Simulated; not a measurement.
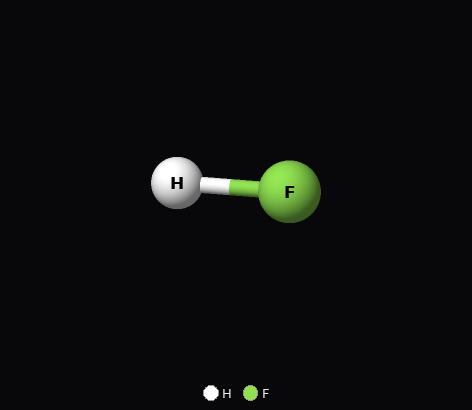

Harmonic vibrations computed with RKS PBE0-D4/def2-TZVP at a stationary point of the same level.

> How many imaginary frequencies does it have?

A minimum: no imaginary frequency, and the lowest mode lies at 4154 cm⁻¹.

> How many vibrational modes are there, and where do they lie?

1 modes: 4154 cm⁻¹.

Timing: the PBE0-D4/def2-TZVP vibrational analysis behind this (2 atoms in its input) took 1.4 s on 2 threads of Intel Xeon Platinum 8259CL. The host was shared, so the time is rough. The program was a development build.
